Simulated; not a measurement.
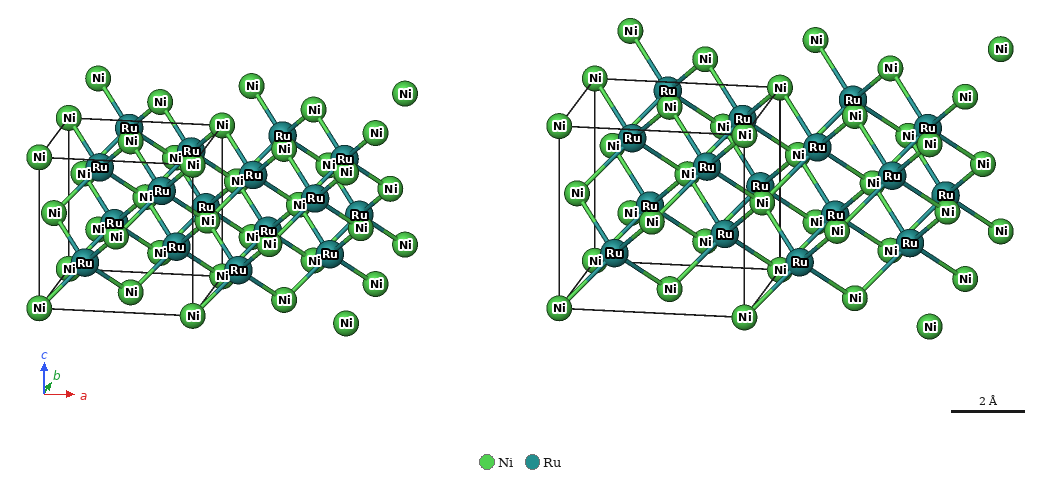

Two geometries of solid NiRu (a generated structure, set up in F-43m) (coarse preliminary run), drawn at one scale. One is the start of a relaxation, the other its converged end. Style: ball-and-stick. Shown: the conventional cell (4 times the calculation's cell), repeated 2 × 2 × 1 with one cell outlined, slightly off an axis. Lengths and directions refer to the drawn axes.

The calculation used DFT PBE, scalar-relativistic, plane waves, PAW. Set-up: plane-wave cutoff 420 eV; k-point mesh 6 × 6 × 6; occupations gaussian; smearing width 0.1 eV; collinear spin; cell and atoms relaxed; force threshold 0.04 eV/Å; at most 70 steps.

**Which of the two is the end point?**

The right one is the relaxed one. The atoms keep their places relative to the cell (all moves are under 0.005 Å). The volume changes by +75.9 %, with a = b = c 4.323 → 5.219 Å (+20.7 %). Among the contacts that change: Ni–Ru 1.872 → 2.260 Å. The space group stays F-43m (No. 216). After 8 accepted moves (10 points after the start) the energy has fallen by 3944 meV per atom. All forces vanish by symmetry, so only the cell relaxes. The pressure goes from 279.65 to 0.02 GPa. The SCF was repeated twice at an unchanged geometry on a basis and grid sized afresh for the cell, which shifted the energy by 174 meV per atom at most. The program noted that the starting moments weren't kept. The run may lie on a higher electronic state than the lowest, so the end point isn't shown to be the ground-state structure.

Cost: the PBE cell relaxation behind this (2 atoms in its input) needed 40 s on one thread of Arm Neoverse V1, with a peak memory of 0.31 GiB. Launch command: `dft run input.yaml --threads 1 --pin off --max-ram 2560MiB --backend cpu --events-out ev --progress --plain --runs-dir out`. The host was shared, and the program was a development build.
